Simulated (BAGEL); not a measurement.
# HF/cc-pVDZ (density fitting with cc-pvqz-jkfit) run of C4H8 (trans-2-butene)

What is the vertical ionisation energy of C4H8 (trans-2-butene) at HF/cc-pVDZ (density fitting with cc-pvqz-jkfit)? 

Program for the calculation: BAGEL 1.2.2.

### 1 The system as given

The species is C4H8 (12 atoms), meant as a singlet with charge 0. SMILES: `C/C=C/C`. The coordinates come from a PBE0-D4/def2-TZVP relaxation.

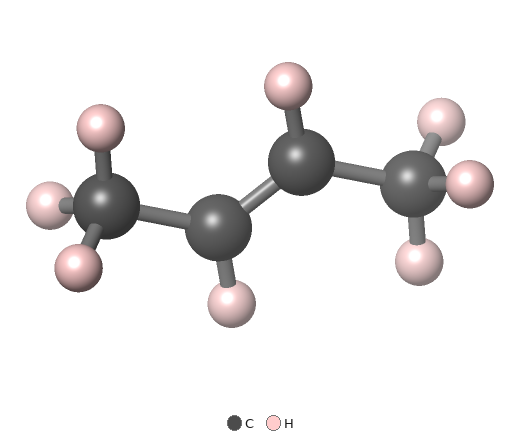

The structure, seen from a chosen angle (carbon dark grey, hydrogen pink).

### 2 A single-point energy at HF/cc-pVDZ (density fitting with cc-pvqz-jkfit)

Input file hf.json:

```json
{ "bagel" : [

{
  "title" : "molecule",
  "basis" : "cc-pvdz.json",
  "df_basis" : "cc-pvqz-jkfit",
  "angstrom" : true,
  "geometry" : [
    { "atom" : "C", "xyz" : [      -1.357520,       1.360870,       0.322360 ] },
    { "atom" : "C", "xyz" : [      -0.620850,       0.069370,       0.223920 ] },
    { "atom" : "C", "xyz" : [       0.620880,      -0.069360,      -0.223820 ] },
    { "atom" : "C", "xyz" : [       1.357530,      -1.360880,      -0.322360 ] },
    { "atom" : "H", "xyz" : [      -2.274070,       1.341310,      -0.276210 ] },
    { "atom" : "H", "xyz" : [      -1.662430,       1.566040,       1.353690 ] },
    { "atom" : "H", "xyz" : [      -0.744560,       2.196050,      -0.022790 ] },
    { "atom" : "H", "xyz" : [      -1.157810,      -0.821560,       0.548900 ] },
    { "atom" : "H", "xyz" : [       1.157790,       0.821580,      -0.548900 ] },
    { "atom" : "H", "xyz" : [       1.661520,      -1.566400,      -1.353890 ] },
    { "atom" : "H", "xyz" : [       2.274590,      -1.341100,       0.275400 ] },
    { "atom" : "H", "xyz" : [       0.744910,      -2.195930,       0.023680 ] }
  ]
},

{
  "title" : "hf"
},

{
  "title" : "print",
  "file" : "orbitals.molden",
  "orbitals" : true
}

]}
```

The basis set cc-pVDZ is read from a file made from the Basis Set Exchange's data (not shown).

Run with:

```bash
BAGEL_NUM_THREADS=1 BAGEL hf.json > hf.out
```

The program printed:

```text
* using 1 threads per process

  ===============================================================
  ===============================================================

  *** Geometry ***

  { "atom" : "C", "xyz" : [     -2.565341,      2.571672,      0.609172 ] },
  { "atom" : "C", "xyz" : [     -1.173236,      0.131090,      0.423147 ] },
  { "atom" : "C", "xyz" : [      1.173293,     -0.131071,     -0.422959 ] },
  { "atom" : "C", "xyz" : [      2.565360,     -2.571690,     -0.609172 ] },
  { "atom" : "H", "xyz" : [     -4.297369,      2.534709,     -0.521961 ] },
  { "atom" : "H", "xyz" : [     -3.141537,      2.959387,      2.558103 ] },
  { "atom" : "H", "xyz" : [     -1.407014,      4.149933,     -0.043067 ] },
  { "atom" : "H", "xyz" : [     -2.187944,     -1.552523,      1.037271 ] },
  { "atom" : "H", "xyz" : [      2.187906,      1.552561,     -1.037271 ] },
  { "atom" : "H", "xyz" : [      3.139818,     -2.960067,     -2.558481 ] },
  { "atom" : "H", "xyz" : [      4.298352,     -2.534312,      0.520431 ] },
  { "atom" : "H", "xyz" : [      1.407676,     -4.149706,      0.044749 ] },

  Number of auxiliary basis functions:      832

  Since a DF basis is specified, we compute 2- and 3-index integrals:
    o Being stored without compression. Storage requirement is 0.061 GB

  Number of basis functions:       96
  Number of electrons      :       32

    * METHOD: MOLECULE                             0.73

  *** RHF ***

  === Nuclear Repulsion ===
   116.2767495647

      * DIIS with orbital gradients will be used.

  === RHF iteration (cc-pvdz.json) ===
      0       -155.96151389          0.01396026           0.13
      1       -156.10405440          0.00534381           0.13
      2       -156.12195828          0.00141616           0.13
      3       -156.12357048          0.00013244           0.13
      4       -156.12358682          0.00004931           0.14
      5       -156.12358885          0.00000980           0.14
      6       -156.12358894          0.00000167           0.15
      7       -156.12358894          0.00000032           0.14
      8       -156.12358894          0.00000008           0.14
      9       -156.12358894          0.00000002           0.14
     10       -156.12358894          0.00000000           0.13
    * SCF iteration converged.

    * Permanent dipole moment:
           (    0.000029,     0.000019,     0.000064) a.u.

    * METHOD: HF                                   1.76

    * METHOD: PRINT                                0.01

  ===============================================================
```

Run time: 2.7 s. Hardware: 1 thread of Arm Neoverse V2, shared host; peak memory 0.19 GiB.

### 3 The doublet cation, same level

Input file job.json:

```json
{ "bagel" : [

{
  "title" : "molecule",
  "basis" : "cc-pvdz.json",
  "df_basis" : "cc-pvqz-jkfit",
  "angstrom" : true,
  "geometry" : [
    { "atom" : "C", "xyz" : [      -1.357520,       1.360870,       0.322360 ] },
    { "atom" : "C", "xyz" : [      -0.620850,       0.069370,       0.223920 ] },
    { "atom" : "C", "xyz" : [       0.620880,      -0.069360,      -0.223820 ] },
    { "atom" : "C", "xyz" : [       1.357530,      -1.360880,      -0.322360 ] },
    { "atom" : "H", "xyz" : [      -2.274070,       1.341310,      -0.276210 ] },
    { "atom" : "H", "xyz" : [      -1.662430,       1.566040,       1.353690 ] },
    { "atom" : "H", "xyz" : [      -0.744560,       2.196050,      -0.022790 ] },
    { "atom" : "H", "xyz" : [      -1.157810,      -0.821560,       0.548900 ] },
    { "atom" : "H", "xyz" : [       1.157790,       0.821580,      -0.548900 ] },
    { "atom" : "H", "xyz" : [       1.661520,      -1.566400,      -1.353890 ] },
    { "atom" : "H", "xyz" : [       2.274590,      -1.341100,       0.275400 ] },
    { "atom" : "H", "xyz" : [       0.744910,      -2.195930,       0.023680 ] }
  ]
},

{ "title" : "uhf", "charge" : 1, "nopen" : 1 },

{ "title" : "print", "file" : "orbitals.molden", "orbitals" : true }

]}
```

The basis set cc-pVDZ is read from a file made from the Basis Set Exchange's data (not shown).

Run with:

```bash
BAGEL_NUM_THREADS=1 BAGEL job.json > job.out
```

The program printed:

```text
* using 1 threads per process

  ===============================================================
  ===============================================================

  *** Geometry ***

  { "atom" : "C", "xyz" : [     -2.565341,      2.571672,      0.609172 ] },
  { "atom" : "C", "xyz" : [     -1.173236,      0.131090,      0.423147 ] },
  { "atom" : "C", "xyz" : [      1.173293,     -0.131071,     -0.422959 ] },
  { "atom" : "C", "xyz" : [      2.565360,     -2.571690,     -0.609172 ] },
  { "atom" : "H", "xyz" : [     -4.297369,      2.534709,     -0.521961 ] },
  { "atom" : "H", "xyz" : [     -3.141537,      2.959387,      2.558103 ] },
  { "atom" : "H", "xyz" : [     -1.407014,      4.149933,     -0.043067 ] },
  { "atom" : "H", "xyz" : [     -2.187944,     -1.552523,      1.037271 ] },
  { "atom" : "H", "xyz" : [      2.187906,      1.552561,     -1.037271 ] },
  { "atom" : "H", "xyz" : [      3.139818,     -2.960067,     -2.558481 ] },
  { "atom" : "H", "xyz" : [      4.298352,     -2.534312,      0.520431 ] },
  { "atom" : "H", "xyz" : [      1.407676,     -4.149706,      0.044749 ] },

  Number of auxiliary basis functions:      832

  Since a DF basis is specified, we compute 2- and 3-index integrals:
    o Being stored without compression. Storage requirement is 0.061 GB

  Number of basis functions:       96
  Number of electrons      :       32

    * METHOD: MOLECULE                             0.71

  *** Open-shell HF ***

  === Nuclear Repulsion ===
   116.2767495647

      * DIIS with orbital gradients will be used.

  === UHF iteration (cc-pvdz.json) ===
      0       -155.69447203          0.02160887           0.22
      1       -155.81692320          0.00772925           0.23
      2       -155.83088540          0.00318890           0.25
      3       -155.83339626          0.00128601           0.24
      4       -155.83424163          0.00035334           0.22
      5       -155.83435367          0.00011358           0.23
      6       -155.83436834          0.00001719           0.23
      7       -155.83436960          0.00000664           0.23
      8       -155.83437003          0.00000148           0.24
      9       -155.83437008          0.00000032           0.25
     10       -155.83437008          0.00000013           0.26
     11       -155.83437008          0.00000005           0.26
     12       -155.83437008          0.00000002           0.22
     13       -155.83437008          0.00000000           0.23
    * SCF iteration converged.

    * S^2 (UHF) is 0.7555

    * Permanent dipole moment:
           (    0.000056,     0.000004,     0.000085) a.u.

    * METHOD: UHF                                  3.54

    * METHOD: PRINT                                0.01

  ===============================================================
```

Run time: 4.5 s. Hardware: 1 thread of Arm Neoverse V2, shared host; peak memory 0.19 GiB.

### 4 Results

At HF/cc-pVDZ (density fitting with cc-pvqz-jkfit):

```
                                          quantity          value
                        singlet C4H8: total energy  -156.12359 Eh
                       singlet C4H8: dipole moment         0.00 D
                         singlet C4H8: HOMO energy       -9.27 eV
                         singlet C4H8: LUMO energy        5.14 eV
                       singlet C4H8: HOMO–LUMO gap       14.41 eV
                      doublet cation: total energy  -155.83437 Eh
                              doublet cation: ⟨S²⟩          0.755
vertical ionisation energy (to the doublet cation)       7.870 eV
```

**Reading.** The vertical ionisation energy comes to 7.87 eV (759 kJ/mol). −ε(HOMO) before ionisation, 9.27 eV, is 1.40 eV above this ionisation energy.
